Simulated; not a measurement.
# CaH4 (one pair in eight cells): single point, part 2 of 2

Aim: for CaH4 (one pair in eight cells), 4 runs in a chain (single point).

DFT r2SCAN, scalar-relativistic, plane waves, PAW. Earlier steps stand in the parts before.

### 4 Single point

Against the reference cell of the series, 2 atoms are moved.

input.yaml reads:

```yaml
crystal:
  lattice:
    - [-3.3574063057, 3.3574063057, 5.4932487304]
    - [3.3574063057, -3.3574063057, 5.4932487304]
    - [3.3574063057, 3.3574063057, -5.4932487304]
  atoms:
    - { symbol: Ca, position: [0.0, 0.0, 0.0] }
    - { symbol: H, position: [0.375, 0.125, 0.25] }
    - { symbol: H, position: [0.125, 0.375, 0.25] }
    - { symbol: H, position: [0.1947712004, 0.1947712004, 0.0] }
    - { symbol: H, position: [0.3052287996, 0.3052287996, 0.0] }
    - { symbol: Ca, position: [0.0, 0.0, 0.5] }
    - { symbol: H, position: [0.375, 0.125, 0.75] }
    - { symbol: H, position: [0.125, 0.375, 0.75] }
    - { symbol: H, position: [0.2152508847, 0.2152508847, 0.5] }
    - { symbol: H, position: [0.2847491153, 0.2847491153, 0.5] }
    - { symbol: Ca, position: [0.0, 0.5, 0.0] }
    - { symbol: H, position: [0.375, 0.625, 0.25] }
    - { symbol: H, position: [0.125, 0.875, 0.25] }
    - { symbol: H, position: [0.2152508847, 0.7152508847, 0.0] }
    - { symbol: H, position: [0.2847491153, 0.7847491153, 0.0] }
    - { symbol: Ca, position: [0.0, 0.5, 0.5] }
    - { symbol: H, position: [0.375, 0.625, 0.75] }
    - { symbol: H, position: [0.125, 0.875, 0.75] }
    - { symbol: H, position: [0.2152508847, 0.7152508847, 0.5] }
    - { symbol: H, position: [0.2847491153, 0.7847491153, 0.5] }
    - { symbol: Ca, position: [0.5, 0.0, 0.0] }
    - { symbol: H, position: [0.875, 0.125, 0.25] }
    - { symbol: H, position: [0.625, 0.375, 0.25] }
    - { symbol: H, position: [0.7152508847, 0.2152508847, 0.0] }
    - { symbol: H, position: [0.7847491153, 0.2847491153, 0.0] }
    - { symbol: Ca, position: [0.5, 0.0, 0.5] }
    - { symbol: H, position: [0.875, 0.125, 0.75] }
    - { symbol: H, position: [0.625, 0.375, 0.75] }
    - { symbol: H, position: [0.7152508847, 0.2152508847, 0.5] }
    - { symbol: H, position: [0.7847491153, 0.2847491153, 0.5] }
    - { symbol: Ca, position: [0.5, 0.5, 0.0] }
    - { symbol: H, position: [0.875, 0.625, 0.25] }
    - { symbol: H, position: [0.625, 0.875, 0.25] }
    - { symbol: H, position: [0.7152508847, 0.7152508847, 0.0] }
    - { symbol: H, position: [0.7847491153, 0.7847491153, 0.0] }
    - { symbol: Ca, position: [0.5, 0.5, 0.5] }
    - { symbol: H, position: [0.875, 0.625, 0.75] }
    - { symbol: H, position: [0.625, 0.875, 0.75] }
    - { symbol: H, position: [0.7152508847, 0.7152508847, 0.5] }
    - { symbol: H, position: [0.7847491153, 0.7847491153, 0.5] }
scf:
  occupations: { method: gaussian, width: 0.03 }
output:
  forces: true
  stress: true
  eigenvalues: true
hamiltonian:
  xc: r2scan
basis:
  ecutwfc: 600
kpoints:
  mp_grid: { grid: [5, 5, 5] }
```

Command:

```bash
$ dft run input.yaml --threads 4 --pin off --max-ram 10240MiB --backend cpu --events-out ev --progress --plain --runs-dir out
```

Standard output, shortened:

```text
Warning: RAYON_NUM_THREADS=4 ignored (pool sized by the plan → 4); use --threads N
[...]
Pseudopotentials: kind: paw
Pseudopotential: Ca, paw, valence charge 10, recommended cutoff 500 eV (meta_gga), Ca.paw
Pseudopotential: H, paw, valence charge 1, recommended cutoff 500 eV (meta_gga), H.paw
Functional definition: r2SCAN
[...]
Crystal: 40 atoms, lattice volume = 247.683 Å³
Basis set: ecut = 600 eV, 8281 PW (Γ), exchange–correlation on 240×240×240 points (64 copies of the dense FFT grid, shifted against one another)
Bands: 96, of which v1, the nominal top of the filled ones, is band 56 counted from 1 (55 counted from 0)
Symmetry: 16 space group operations
Space group: I4/mmm (ITA 139), of the structure as read, at distance tolerance 6.3e-5 Å
k-points: 18 of 125
[...]
SCF converged after 7 iterations
Free energy (F): -15088.618931 eV
[...]
E sigma→0 (E₀):  -15088.618931 eV
Fermi energy:    8.918484 eV
[...]
--- Forces (eV/Å), atoms counted from 1 ---
  atom   1  Ca     0.00000000     0.00000000    -0.26115253
  atom   2  H      0.00000000    -0.02519401    -0.03693496
  atom   3  H     -0.02519401     0.00000000    -0.03693496
  atom   4  H      0.00000000    -0.00000000     3.47648377
  atom   5  H     -0.00000000    -0.00000000    -3.47648377
  atom   6  Ca     0.23851293     0.23851293     0.00000000
  atom   7  H      0.02519401     0.00000000     0.03693496
  atom   8  H      0.00000000     0.02519401     0.03693496
[...]
--- Stress (GPa, compression-positive) ---
       24.176965       0.000000       0.000000
        0.000000      24.176965      -0.000000
        0.000000      -0.000000      23.634584
  P = ⅓ Tr σ = 23.9962 GPa (239.962 kbar)
--- Band table (eV; the first three rows and the last of 18) ---
[...]
```

Run time: 28 s. Hardware: 4 threads of AMD EPYC 7R43 (Zen 3), shared host; peak memory 2.1 GiB.

### 5 Single point

Against the reference cell of the series, 2 atoms are moved.

input.yaml, as its differences from that of step 4:

```diff
@@ -9,4 +9,4 @@
     - { symbol: H, position: [0.125, 0.375, 0.25] }
-    - { symbol: H, position: [0.1947712004, 0.1947712004, 0.0] }
-    - { symbol: H, position: [0.3052287996, 0.3052287996, 0.0] }
+    - { symbol: H, position: [0.1893099512, 0.1893099512, 0.0] }
+    - { symbol: H, position: [0.3106900488, 0.3106900488, 0.0] }
     - { symbol: Ca, position: [0.0, 0.0, 0.5] }
@@ -52,2 +52,6 @@
   eigenvalues: true
+  write_density: true
+  write_potential: true
+  elf: true
+  volumetric_format: npy
 hamiltonian:
```

Command:

```bash
$ dft run input.yaml --threads 4 --pin off --max-ram 10240MiB --backend cpu --events-out ev --progress --plain --runs-dir out
```

Standard output:

```text
Warning: RAYON_NUM_THREADS=4 ignored (pool sized by the plan → 4); use --threads N
[... 10 set-up lines as earlier in the session ...]
Crystal: 40 atoms, lattice volume = 247.683 Å³
Basis set: ecut = 600 eV, 8281 PW (Γ), exchange–correlation on 240×240×240 points (64 copies of the dense FFT grid, shifted against one another)
Bands: 96, of which v1, the nominal top of the filled ones, is band 56 counted from 1 (55 counted from 0)
[... 2 set-up lines as earlier in the session ...]
k-points: 18 of 125
[... 9 set-up lines as earlier in the session ...]
SCF iter   1: F=—  HF=-15087.585587 eV  |F-HF|=—  |Δ(HF+E_count)|=         —  Δρ=1.18e-2  dr2=2.96e-1  dr2_τ=2.49e-1  ethr=1.77e-3  ⟨swp⟩=8.2  Hψ=9522  notcnv=0  defer=210
preconditioner: auto → Resta (q_TF=auto, 2.390 Å⁻¹)  ε∞=2.4  [insulator: Δε(μ)=0.253 eV  Ē_g=19.219 eV  σ=0.030 eV  W_gap=1.00  n_scr=60 (ndim 8)  ℏωp=23.1 eV  f_vac=0.000  D(μ)=0.00/eV (n_scr^D=0)  ε∞_Penn≈2.4]
SCF iter   2: F=—  HF=-15088.217636 eV  |F-HF|=—  |Δ(HF+E_count)|=   6.32e-1  Δρ=7.70e-3  dr2=1.23e-1  dr2_τ=1.90e-3  ethr=2.64e-4  ⟨swp⟩=2.7  Hψ=3014  notcnv=0  defer=596
SCF iter   3: F=—  HF=-15088.206899 eV  |F-HF|=—  |Δ(HF+E_count)|=   1.07e-2  Δρ=2.40e-3  dr2=1.06e-2  dr2_τ=1.06e-3  ethr=1.10e-4  ⟨swp⟩=2.7  Hψ=1739  notcnv=0  defer=596
SCF iter   4: F=—  HF=-15088.206891 eV  |F-HF|=—  |Δ(HF+E_count)|=   8.19e-6  Δρ=5.47e-4  dr2=4.20e-4  dr2_τ=2.34e-5  ethr=9.46e-6  ⟨swp⟩=2.0  Hψ=1658  notcnv=0  defer=596
SCF iter   5: F=—  HF=-15088.206932 eV  |F-HF|=—  |Δ(HF+E_count)|=   4.08e-5  Δρ=7.01e-5  dr2=1.17e-5  dr2_τ=1.22e-6  ethr=3.75e-7  ⟨swp⟩=2.8  Hψ=1882  notcnv=0  defer=596
SCF iter   6: F=—  HF=-15088.207151 eV  |F-HF|=—  |Δ(HF+E_count)|=   2.19e-4  Δρ=1.61e-5  dr2=4.19e-7  dr2_τ=4.06e-8  ethr=1.05e-8  ⟨swp⟩=2.3  Hψ=2434  notcnv=0  defer=596
SCF iter   7: F=-15088.207151 eV  HF=-15088.207151 eV  |F-HF|=8.33e-9  |Δ(HF+E_count)|=   3.10e-7  Δρ=6.30e-6  dr2=8.57e-8  dr2_τ=4.88e-9  ethr=8.93e-11  ⟨swp⟩=18.5  Hψ=14289  notcnv=0
SCF 1 converged in 7 iterations: F = -15088.207151 eV  dr2 = 8.57e-8
SCF converged after 7 iterations
Free energy (F): -15088.207151 eV
Harris-Foulkes:  -15088.207151 eV  (|F-HF|=8.33e-9)
Internal energy: -15088.207151 eV  (E = F + TS)
E sigma→0 (E₀):  -15088.207151 eV
Fermi energy:    8.811976 eV
--- Per-component energies (eV) ---
  E_band       = -1038.048184
  E_kinetic    = 2747.894020
  E_local      = -5321.465699  (includes V_loc(G=0)·N_el)
  E_nonlocal   = 559.113562
  E_hartree    = 1693.080571
  E_xc         = -1420.556848
  E_vxc        = -2004.568921  (∫ρ·V_xc dr)
  E_paw        = -6930.519666  (= ΣΔE_a)
  E_vpaw       = -516.099920  (= ΣTr[D̂ρ^β])
  E_aug_tail   = -0.001718  (compensation charges beyond the density's cutoff)
  E_vtau       = 110.926779  (kinetic-family band-sum trace: ∫τ·v_τ [+ j·A + Jᵃ·Aᵃ] dr)
  E_ewald      = -6413.986051
  E_core_change = -1.765322  (= ΣΔE_core)
  E_smearing   = -0.000000  (= −TS)
  E_closure    = 0.000000  (closes the sum)
  Σ components = -15088.207151   (vs F -15088.207151, Δ=0.00e0)
--- Forces (eV/Å), atoms counted from 1 ---
  atom   1  Ca     0.00000000    -0.00000000    -0.38605043
  atom   2  H      0.00000000    -0.03243215    -0.04722664
  atom   3  H     -0.03243215     0.00000000    -0.04722664
  atom   4  H     -0.00000000     0.00000000     3.38104933
  atom   5  H      0.00000000     0.00000000    -3.38104933
  atom   6  Ca     0.30024871     0.30024871     0.00000000
  atom   7  H      0.03243215     0.00000000     0.04722664
  atom   8  H     -0.00000000     0.03243215     0.04722664
  atom   9  H      0.01698388     0.01698388    -0.05043009
  atom  10  H     -0.01698388    -0.01698388     0.05043009
  atom  11  Ca    -0.30024871     0.30024871     0.00000000
  atom  12  H     -0.03243215     0.00000000     0.04722664
  atom  13  H     -0.00000000     0.02023033     0.00090281
  atom  14  H     -0.01698388     0.01698388    -0.05043009
  atom  15  H      0.01698388    -0.01698388     0.05043009
  atom  16  Ca     0.00000000     0.00000000     0.00000000
  atom  17  H      0.00000000    -0.02023033    -0.00090281
  atom  18  H      0.03243215     0.00000000    -0.04722664
  atom  19  H      0.00000000     0.00000000     0.06068489
  atom  20  H      0.00000000     0.00000000    -0.06068489
  atom  21  Ca     0.30024871    -0.30024871     0.00000000
  atom  22  H      0.02023033    -0.00000000     0.00090281
  atom  23  H      0.00000000    -0.03243215     0.04722664
  atom  24  H      0.01698388    -0.01698388    -0.05043009
  atom  25  H     -0.01698388     0.01698388     0.05043009
  atom  26  Ca     0.00000000     0.00000000     0.00000000
  atom  27  H      0.00000000     0.03243215    -0.04722664
  atom  28  H     -0.02023033     0.00000000    -0.00090281
  atom  29  H      0.00000000     0.00000000     0.06068489
  atom  30  H     -0.00000000     0.00000000    -0.06068489
  atom  31  Ca     0.00000000    -0.00000000     0.38605043
  atom  32  H      0.00000000     0.02023033    -0.00090281
  atom  33  H      0.02023033     0.00000000    -0.00090281
  atom  34  H      0.00000000    -0.00000000     0.01916023
  atom  35  H      0.00000000    -0.00000000    -0.01916023
  atom  36  Ca    -0.30024871    -0.30024871     0.00000000
  atom  37  H     -0.02023033    -0.00000000     0.00090281
  atom  38  H      0.00000000    -0.02023033     0.00090281
  atom  39  H     -0.01698388    -0.01698388    -0.05043009
  atom  40  H      0.01698388     0.01698388     0.05043009
  max |Σ_I F_I| component: 1.62e-15 eV/Å
--- Stress (GPa, compression-positive) ---
       23.961039       0.000000       0.000000
        0.000000      23.961039       0.000000
        0.000000       0.000000      24.010860
  P = ⅓ Tr σ = 23.9776 GPa (239.776 kbar)
--- Band table (eV; the first three rows and the last of 18) ---
  k-point 0: bands = ["-33.1882", "-33.1349", "-33.1157", "-33.1053", "-33.0993", "-33.0993", "-33.0793", "-33.0623", "-13.8487", "-13.8487", "-13.8442", "-13.8052", "-13.7528", "-13.7352", "-13.7352", "-13.4636", "-13.4636", "-13.3284", "-13.3025", "-13.3004", "-13.2806", "-13.2806", "-13.2805", "-13.2805", "-13.2803", "-13.2011", "-13.2011", "-13.1914", "-13.1910", "-13.1691", "-13.1691", "-13.1525", "-3.4176", "-1.4836", "-1.4540", "-1.2775", "-1.0590", "-1.0555", "-1.0555", "0.8832", "2.4519", "2.8150", "2.8214", "2.8214", "3.1229", "4.1354", "4.1354", "5.0510", "5.0510", "5.3479", "6.8181", "6.8997", "6.8997", "6.9114", "7.9522", "8.6246", "9.1186", "10.2219", "10.2830", "10.2830", "11.1329", "11.3649", "11.7683", "11.8799", "11.8998", "11.9302", "11.9302", "12.0906", "12.0906", "13.6206", "13.7984", "14.1499", "14.3289", "14.6719", "14.6745", "14.6745", "14.8119", "14.8273", "14.8273", "14.8436", "14.8446", "14.9850", "14.9921", "14.9921", "15.1912", "15.2910", "15.2910", "15.3135", "15.3749", "15.3749", "15.6666", "15.9039", "15.9454", "15.9861", "16.0055", "16.0055"]
  k-point 1: bands = ["-33.1777", "-33.1352", "-33.1122", "-33.1057", "-33.0996", "-33.0996", "-33.0859", "-33.0688", "-13.7894", "-13.7879", "-13.7849", "-13.7489", "-13.7118", "-13.7024", "-13.6934", "-13.4625", "-13.4365", "-13.3608", "-13.3250", "-13.3167", "-13.3090", "-13.3003", "-13.2961", "-13.2888", "-13.2883", "-13.2438", "-13.2435", "-13.2376", "-13.2331", "-13.2024", "-13.1975", "-13.1943", "-3.1481", "-1.4936", "-1.3534", "-1.2837", "-1.2363", "-1.2348", "-1.2317", "0.6980", "2.7364", "3.1709", "3.1764", "3.2298", "3.2966", "3.9502", "4.3762", "5.0715", "5.0779", "5.3089", "6.3826", "6.4198", "6.4299", "6.5031", "7.4413", "7.6712", "9.4569", "10.6266", "10.6996", "10.6996", "11.1764", "11.5169", "11.5890", "12.1558", "12.4520", "12.4713", "12.4983", "12.6179", "13.2469", "13.3299", "13.4263", "13.4971", "14.0147", "14.0191", "14.1695", "14.3520", "14.4406", "14.4466", "14.4577", "14.4948", "14.7416", "14.7678", "14.9582", "14.9618", "14.9800", "15.0303", "15.2337", "15.3033", "15.3093", "15.4220", "15.5454", "15.9000", "15.9980", "16.3002", "16.3822", "16.4918"]
  k-point 2: bands = ["-33.1520", "-33.1358", "-33.1143", "-33.1062", "-33.1002", "-33.1001", "-33.0954", "-33.0813", "-13.6525", "-13.6482", "-13.6432", "-13.6206", "-13.6038", "-13.5986", "-13.5832", "-13.4691", "-13.4530", "-13.4397", "-13.4217", "-13.4021", "-13.3862", "-13.3830", "-13.3756", "-13.3661", "-13.3507", "-13.2784", "-13.2728", "-13.2703", "-13.2696", "-13.2622", "-13.2485", "-13.2326", "-2.4962", "-1.8270", "-1.4930", "-1.4868", "-1.4841", "-1.2601", "-1.1427", "0.5129", "3.0968", "3.5386", "3.7601", "3.9006", "3.9042", "4.2119", "5.0887", "5.1312", "5.2197", "5.3972", "5.5514", "5.5792", "5.5877", "5.6869", "6.2353", "6.5979", "9.7776", "11.1217", "11.2335", "11.3218", "11.3597", "11.4118", "11.9920", "12.0646", "12.1388", "12.7806", "12.8234", "13.2195", "13.2968", "13.4065", "13.4098", "13.4515", "13.4822", "13.6114", "13.6473", "13.7679", "13.9397", "14.5400", "14.7181", "14.9171", "14.9300", "14.9485", "15.0845", "15.1026", "15.1285", "15.1357", "15.1776", "15.4180", "15.5105", "15.8824", "15.9371", "15.9548", "16.2700", "16.4357", "16.4541", "16.4681"]
  k-point 17: bands = ["-33.1599", "-33.1378", "-33.1357", "-33.1099", "-33.0962", "-33.0959", "-33.0834", "-33.0658", "-13.7405", "-13.7189", "-13.7023", "-13.6486", "-13.6445", "-13.6154", "-13.5796", "-13.5476", "-13.5195", "-13.4995", "-13.4890", "-13.3994", "-13.3730", "-13.3283", "-13.3126", "-13.3057", "-13.2652", "-13.2383", "-13.2377", "-13.2368", "-13.2211", "-13.2078", "-13.2059", "-13.1612", "-2.3575", "-2.1908", "-1.7375", "-1.3084", "-1.2844", "-1.2760", "-1.0962", "0.5100", "3.5019", "3.9890", "4.2148", "4.3199", "4.3592", "4.3672", "4.6142", "4.7424", "4.7456", "4.8380", "4.8953", "4.9545", "5.1383", "5.9759", "6.3131", "6.3622", "9.1741", "10.0773", "12.1308", "12.2963", "12.3432", "12.5219", "12.6333", "12.6335", "12.8939", "12.9140", "13.0323", "13.0446", "13.0573", "13.0954", "13.2833", "13.2994", "13.3317", "13.3378", "13.8110", "14.1501", "14.3706", "14.4422", "14.4933", "14.8190", "14.8400", "14.8871", "14.8916", "14.9587", "15.3832", "15.4257", "15.4718", "15.6384", "15.6495", "15.7588", "15.8256", "16.0071", "16.0604", "16.2763", "16.3190", "16.3645"]
```

Wall time 39 s (4 threads of AMD EPYC 7R43 (Zen 3), shared host); peak memory 2.1 GiB.

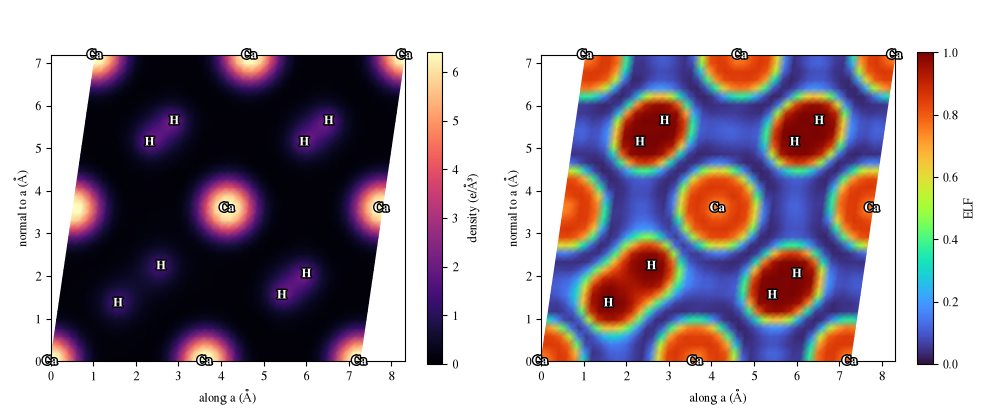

Density (left) and ELF (right) in a lattice plane of the grid's cell (edges 7.26 and 7.26 Å, at 0.000 of the third edge), which holds Ca and H. Only atoms in the plane are labelled. Both are smooth fields of the valence electrons: close to the nuclei they are not physical.

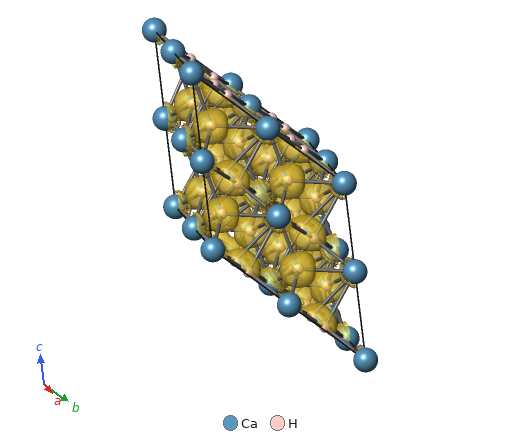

Surface of ELF = 0.85, drawn in one cell.

Outside the cores ELF peaks at 1.00 at H.

### 6 Summary of results

The summary covers parts 1 to 2.

| step | volume (Å³/atom) | pressure (GPa) | energy above the lowest (meV/atom) | gap on the mesh (eV) | time |
| --- | --- | --- | --- | --- | --- |
| 2 | 6.19 | 24.2 | 0.0 | 0.90 | 40 s |
| 3 | 6.19 | 24.1 | 8.5 | 0.73 | 28 s |
| 4 | 6.19 | 24.0 | 17.2 | 0.57 | 28 s |
| 5 | 6.19 | 24.0 | 27.5 | 0.38 | 39 s |

In words: The values hold for the settings typed; their convergence was not tested in this session.

The gaps are Kohn-Sham values of a semilocal functional, not quasiparticle or optical gaps. Such gaps usually fall short of the measured ones.
